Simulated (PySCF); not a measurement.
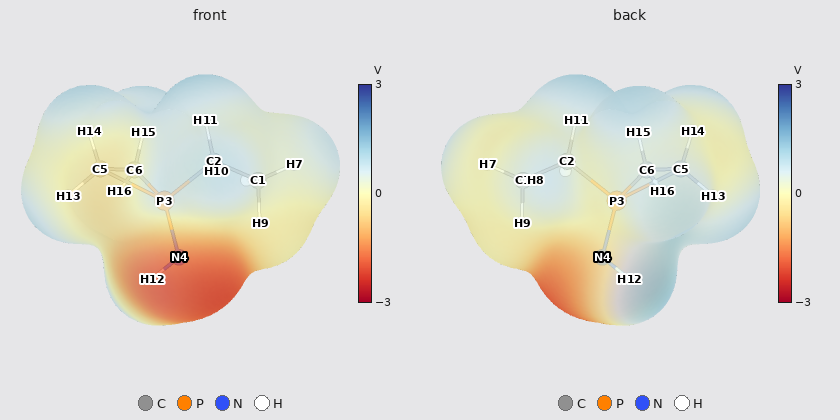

*C₄H₁₀NP (SMILES CCP1(=N)CC1). The molecular electrostatic potential painted on the density surface at 0.002 e/bohr³, seen from the front and from behind; red is negative and blue positive.*

Geometry: GFN2-xTB, normal-mode sample at 300 K.

Level of theory: PBE0/pcSseg-1, SCF density, gas phase, non-relativistic in PySCF.

| atom | x (Å) | y (Å) | z (Å) |
| --- | --- | --- | --- |
| C | -1.9345 | -0.6200 | 0.4636 |
| C | -1.0535 | 0.6196 | 0.5989 |
| P | 0.2316 | 0.2072 | -0.5596 |
| N | -0.3853 | -0.0343 | -1.9622 |
| C | 1.9538 | 0.7979 | -0.0549 |
| C | 1.5355 | -0.6955 | 0.2966 |
| H | -2.8427 | -0.5699 | 1.0124 |
| H | -1.2884 | -1.5393 | 0.5779 |
| H | -2.1734 | -0.6975 | -0.6343 |
| H | -1.4693 | 1.5190 | 0.2020 |
| H | -0.6744 | 0.8462 | 1.6191 |
| H | 0.4346 | -0.5838 | -2.5425 |
| H | 2.6566 | 0.8927 | -0.8971 |
| H | 2.2345 | 1.4898 | 0.7894 |
| H | 1.6018 | -0.9956 | 1.3801 |
| H | 2.1110 | -1.4781 | -0.1914 |

> Which sites attract a positive test charge, and which a negative one?

A positive charge is drawn to the negative regions and a negative charge to the positive ones. The most negative region (about −2.2 V) lies over N4, the most positive (about +1.3 V) over H12. N4 is the likeliest acceptor of a hydrogen bond.

> How polar is the molecule by this calculation?

Its dipole moment is 2.82 D.

The PBE0/pcSseg-1 NMR shielding run behind this (16 atoms in its input) took 63 s of wall time on one thread (processor not recorded).
